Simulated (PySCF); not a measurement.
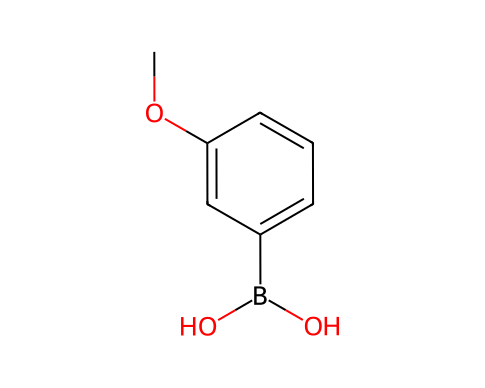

Skeletal drawing of a molecule.

Write the SMILES.

COc1cccc(B(O)O)c1

Give the formula, hydrogens included.

C7H9BO3.

More results for the same structure follow; atom numbers are the same in all pictures, views and colours differ. The geometry was computed by an optimisation with GFN2-xTB. No frequency run is at hand to confirm it as a minimum.

## Charges

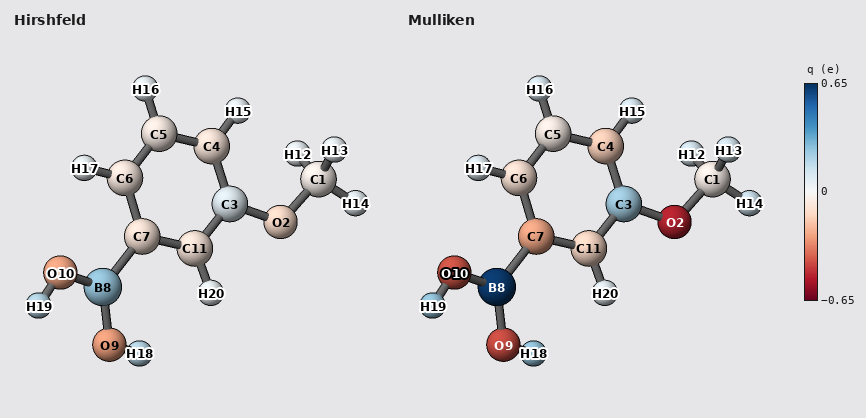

Atomic charges of one calculation by 2 schemes, on one colour scale. No frequency run is at hand to confirm it as a minimum. Method: PBE0/pcSseg-1 (PySCF 2.14.0).

Which scheme gives the most polar picture (largest mean size of the charges)?

The Mulliken charges are the largest in size here.

On which atom do the schemes disagree most?

On O2 (from −0.49 to −0.11 e); B8 (from 0.24 to 0.62 e).

List the charges (e), one line for each set of equivalent atoms.

```csv
atom,Hirshfeld,Mulliken
C1,−0.03,−0.04
O2,−0.11,−0.49
C3,0.07,0.22
C4,−0.07,−0.15
C5,−0.05,−0.05
C6,−0.06,−0.09
C7,−0.08,−0.25
B8,0.24,0.62
O9,−0.26,−0.42
O10,−0.25,−0.40
C11,−0.07,−0.13
H12,0.04,0.11
H13,0.04,0.11
H14,0.06,0.13
H15,0.04,0.10
H16,0.05,0.09
H17,0.04,0.08
H18,0.17,0.25
H19,0.18,0.24
H20,0.04,0.06
```

## Electronic properties

No frequency run is at hand to confirm it as a minimum. Method: PBE0/pcSseg-1, gas phase (PySCF 2.14.0).

Give the dipole moment at this level.

1.94 D.

What is the HOMO energy (Kohn–Sham orbital)?

−6.48 eV.

Estimate the LUMO energy (Kohn–Sham orbital).

−0.68 eV.

## NMR shielding

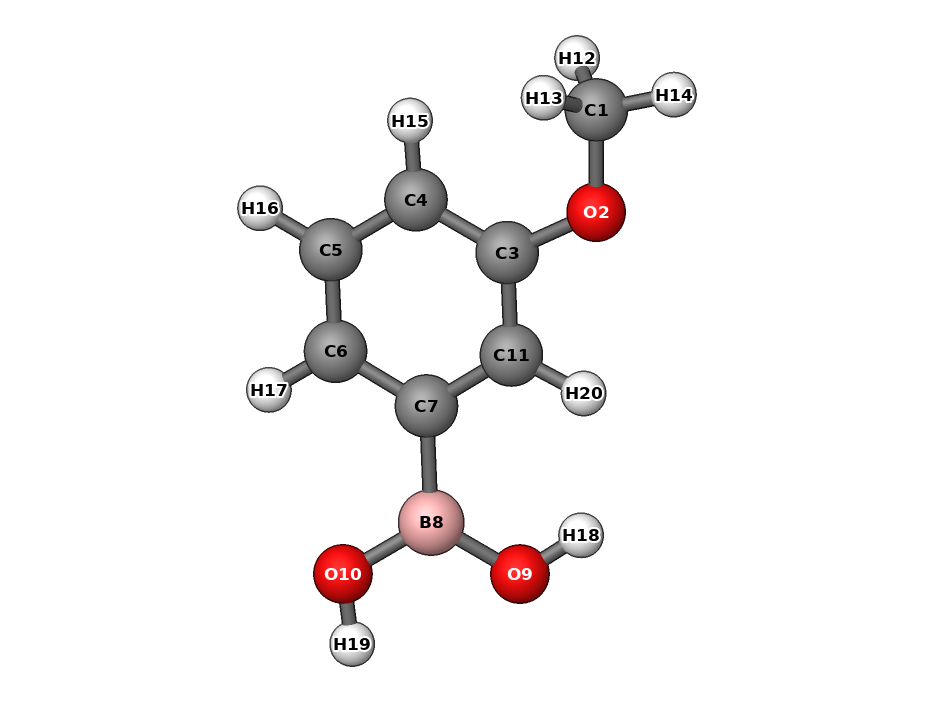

No frequency run is at hand to confirm it as a minimum. Level of theory: GIAO PBE0/pcSseg-1 NMR shielding, non-relativistic, gas phase (PySCF 2.14.0). Principal shieldings σ11 ≤ σ22 ≤ σ33, span Ω = σ33 − σ11, skew κ = 3(σiso − σ22)/Ω.

Give the shielding tensors of the C atoms.

```
atom    σ11    σ22    σ33   σiso      Ω     κ
  C1  103.2  112.1  178.5  131.3   75.3  0.76
  C3  −61.6   10.9  113.8   21.0  175.4  0.17
  C4  −17.6   52.4  182.0   72.3  199.5  0.30
  C5  −58.3   40.7  175.1   52.5  233.4  0.15
  C6  −55.6   39.5  179.4   54.4  234.9  0.19
  C7  −47.4    4.3  187.2   48.0  234.6  0.56
 C11  −33.6   53.5  161.8   60.6  195.4  0.11
```

Shieldings and span in ppm.

Mulliken values depend strongly on the basis set and can even reverse the polarity of a bond. The geometry is semi-empirical. Around B such bond lengths and angles can be off by a tenth of an ångström or more and by several degrees, and values that hang on the shape move with them.

The PBE0/pcSseg-1 NMR shielding run behind this (20 atoms in its input) needed 74 s of wall time on one thread (processor not recorded).
